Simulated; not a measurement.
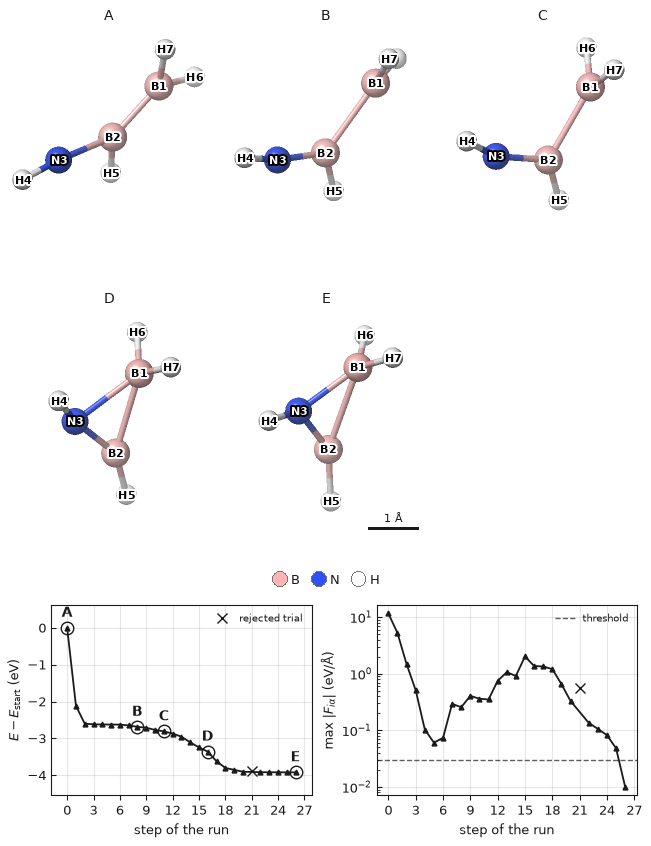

Frames of a relaxation of B2NH4 (multiplicity 2), marked on the history of the run. The picture is a ball-and-stick view, seen from a free direction.

It is one of the separated reactants of a reaction.

These are results of UKS PBE-D4/def2-SVP, not measurements. Set-up: force threshold 0.03 eV/Å; at most 250 steps.

> What happens along the run?

H6 moves most after the best rigid fit: 1.10 Å. Largest moves by element: H 1.10 Å, N 0.95 Å, B 0.71 Å. Near-neighbour distances that change, for instance: B1–N3 2.742 → 1.503 Å, B1–B2 1.401 → 1.941 Å, B2–N3 1.593 → 1.353 Å, B1–H6 1.150 → 1.222 Å. New bonds form: B1–N3 (2.74 → 1.50 Å). Among the angles between lasting bonds that change: B1–B2–N3 132.5° → 50.5°, B1–B2–H5 118.0° → 159.4°, N3–B2–H5 109.4° → 148.3°. Over 25 accepted moves (26 points after the start) the energy falls by 3.922 eV. The largest force component goes from 12 to 0.01 eV/Å. The line search rejected the trial step at point 21 of the run. From step 0 to 8: H6 moves most (0.49 Å), energy −2.687 eV. From step 8 to 11: H6 moves most (0.57 Å), energy −0.123 eV. From step 11 to 16: H4 moves most (0.72 Å), energy −0.550 eV. From step 16 to 26: H4 moves most (0.49 Å), energy −0.562 eV.

| step | E − E(0), eV | largest force component, eV/Å | note |
| --- | --- | --- | --- |
| 0 | 0.0000 | 11.6433 |  |
| 1 | -2.1164 | 5.2336 |  |
| 2 | -2.6016 | 1.4763 |  |
| 3 | -2.6177 | 0.5115 |  |
| 4 | -2.6227 | 0.1035 |  |
| 5 | -2.6235 | 0.0607 |  |
| 6 | -2.6265 | 0.0737 |  |
| 7 | -2.6484 | 0.2943 |  |
| 8 | -2.6867 | 0.2563 |  |
| 9 | -2.7110 | 0.4079 |  |
| 10 | -2.7696 | 0.3618 |  |
| 11 | -2.8098 | 0.3512 |  |
| 12 | -2.8676 | 0.7501 |  |
| 13 | -2.9523 | 1.0658 |  |
| 14 | -3.1081 | 0.9161 |  |
| 15 | -3.2431 | 2.0200 |  |
| 16 | -3.3601 | 1.3711 |  |
| 17 | -3.6213 | 1.3441 |  |
| 18 | -3.8017 | 1.2095 |  |
| 19 | -3.8534 | 0.6579 |  |
| 20 | -3.9055 | 0.3304 |  |
| 21 | -3.8849 | 0.5638 | rejected |
| 22 | -3.9174 | 0.1358 |  |
| 23 | -3.9193 | 0.1061 |  |
| 24 | -3.9206 | 0.0823 |  |
| 25 | -3.9216 | 0.0483 |  |
| 26 | -3.9217 | 0.0101 |  |

The run behind this (7 atoms in its input) took 22 s on 2 threads of AMD EPYC 7B13. Launch command: `dft run in.yaml --threads 2 --pin off --events-out ev --progress --plain --max-ram 4352MiB`. The host was shared, and the program was a development build.
